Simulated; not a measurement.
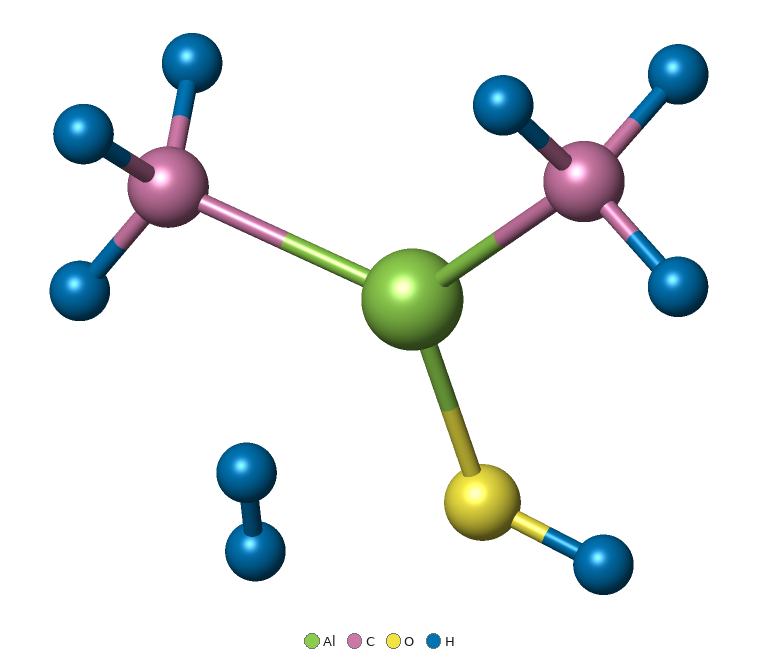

Harmonic vibrations computed with RKS PBE0-D4/def2-TZVP at a stationary point of the same level.

Question: Is this a minimum or a saddle point?

Answer: A minimum: no imaginary frequency, and the lowest mode lies at 58 cm⁻¹.

Question: How many vibrational modes are there, and where do they lie?

Answer: 33 modes: 58, 63, 103, 148, 163, 173, 182, 210, 217, 378, 501, 551, 587, 595, 639, 689, 705, 737, 861, 1220, 1221, 1439, 1441, 1446, 1449, 3032, 3036, 3105, 3109, 3120, 3130, 3961, 4339 cm⁻¹.

The PBE0-D4/def2-TZVP vibrational analysis behind this (13 atoms in its input) took 2.5 min (wall time) on 3 threads of Intel Xeon at 2.3 GHz. The host was shared, and the program was a development build.
